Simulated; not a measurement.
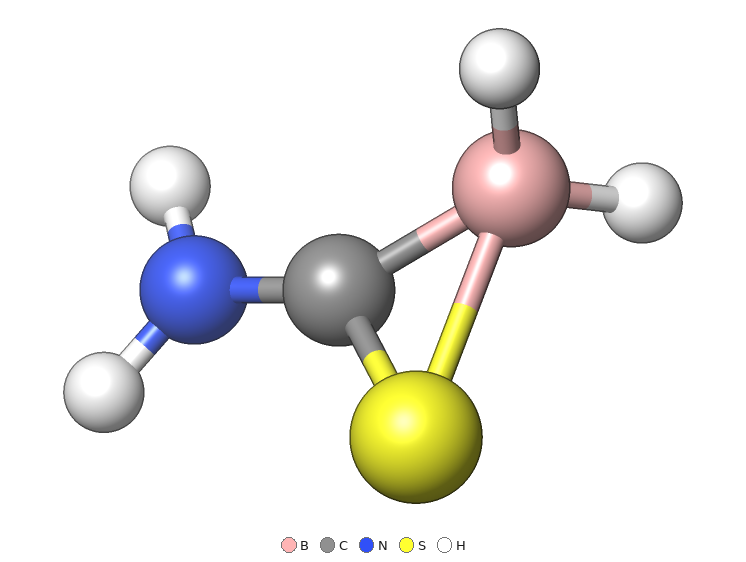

The computed structure is the end point of a PBE0-D4/def2-TZVP optimisation. No frequency run is at hand to confirm it as a minimum. Properties computed with RKS PBE0-D4/def2-TZVPP.

Predict the main results.

The species is CH4BNS.
- HOMO energy (Kohn–Sham orbital): −7.13 eV
- LUMO energy (Kohn–Sham orbital): −1.14 eV
- HOMO–LUMO gap: 5.99 eV
- dispersion correction: −12.7 kJ/mol

Timing: the PBE0-D4/def2-TZVPP run behind this (8 atoms in its input) needed 2.2 s (wall time) on 2 threads of Arm Neoverse V2. The host was shared, and the program was a development build.
